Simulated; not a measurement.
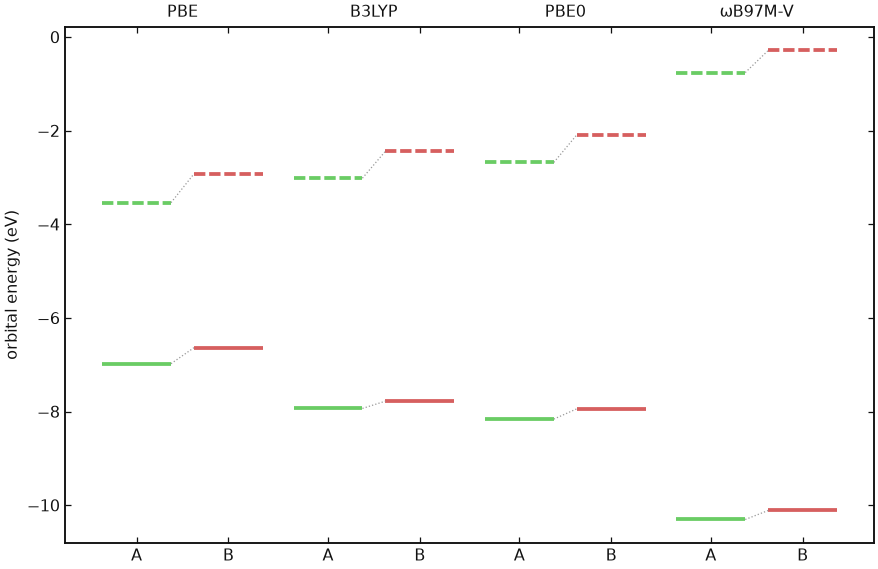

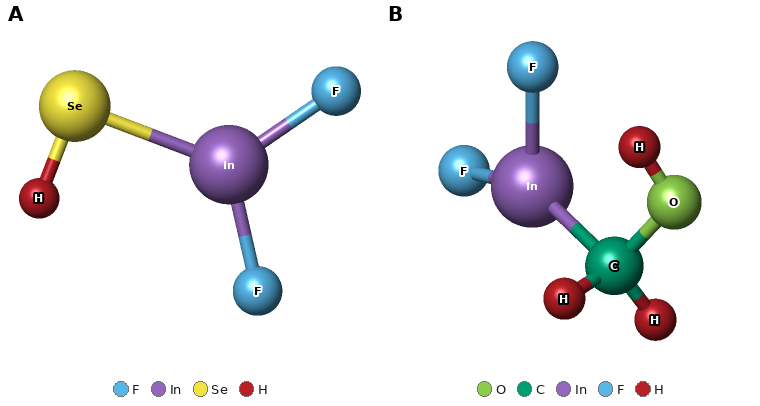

One change: A, InHSeF₂ (SMILES [F][In]([F])[SeH]), becomes B, CH₃F₂InO (SMILES O[CH2][In]([F])[F]). SeH on In is replaced by CH₃O (bound through C). HOMO (solid) and LUMO (dashed) computed in def2-TZVPP at PBE0-D4/def2-TZVP geometries, both minima by their frequencies, gas phase.

> What does the change do to HOMO and LUMO?

PBE: the HOMO rises by 0.34 eV, the LUMO rises by 0.62 eV, and the separation goes from 3.44 to 3.71 eV. B3LYP: the HOMO rises by 0.15 eV, the LUMO rises by 0.58 eV, and the separation goes from 4.92 to 5.34 eV. PBE0: the HOMO rises by 0.22 eV, the LUMO rises by 0.59 eV, and the separation goes from 5.48 to 5.85 eV. ωB97M-V: the HOMO rises by 0.19 eV, the LUMO rises by 0.47 eV, and the separation goes from 9.55 to 9.83 eV.

> Do the functionals agree on the effect?

They agree on the direction for both levels; the HOMO shift lies between 0.15 and 0.34 eV and the LUMO shift between 0.47 and 0.62 eV, while the separations themselves differ by up to 6.1 eV between functionals.

Known limits of this run: core potentials past krypton; spin-orbit coupling is left out, and with In it can shift these values; one conformer of each flexible molecule.
